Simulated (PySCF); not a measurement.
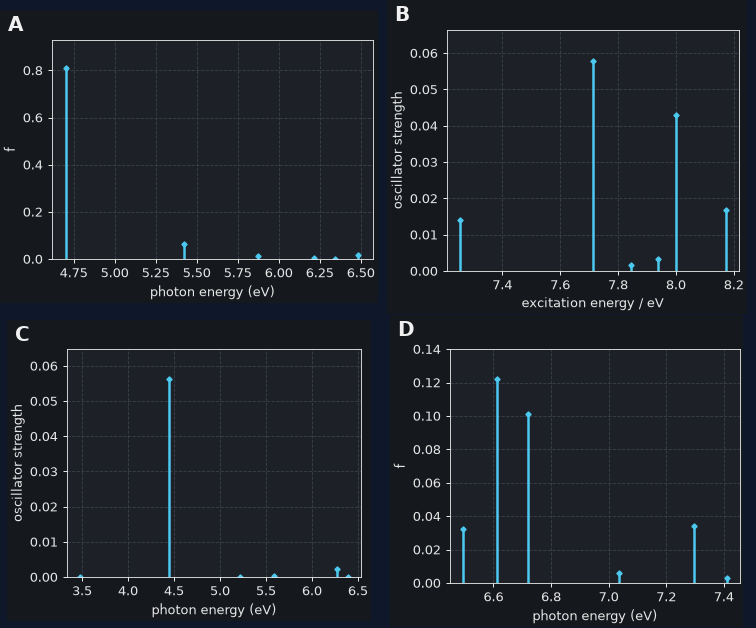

Vertical TDDFT excitations, PBE0/def2-SVPD with PySCF 2.14.0, at a GFN2-xTB geometry (no frequency check), gas phase. Each panel shows the lowest singlet states that were computed.

Pair each panel with its molecule.
1. C₄H₁₂Ge, SMILES C[CH2][GeH]([CH3])[CH3], singlet
2. C₇H₁₂O, SMILES C=C1CC[C@@H](OC)C1
3. C₆H₇B, SMILES C#CC#CB(C)C
4. C₇H₉FO, SMILES C=C(/C=C\C=C/F)OC

A: 4 (S1 at 4.70 eV, brightest at 4.70 eV)
B: 1 (S1 at 7.25 eV, brightest at 7.72 eV)
C: 3 (S1 at 3.48 eV, brightest at 4.45 eV)
D: 2 (S1 at 6.49 eV, brightest at 6.61 eV)

Limits of at least one run: core orbitals are frozen in the response; one conformer of a flexible molecule; states above the negative HOMO energy depend on the basis; the tight-binding geometry is rougher than a DFT one and adds to the error.

Timing: 4 timed runs behind this (TDDFT PBE0/def2-SVPD; inputs of 14 to 20 atoms) took 22 to 46 s of wall time each, on one thread of various AMD EPYC, Arm Neoverse and Intel Xeon processors. The hosts were shared, so the times are rough.
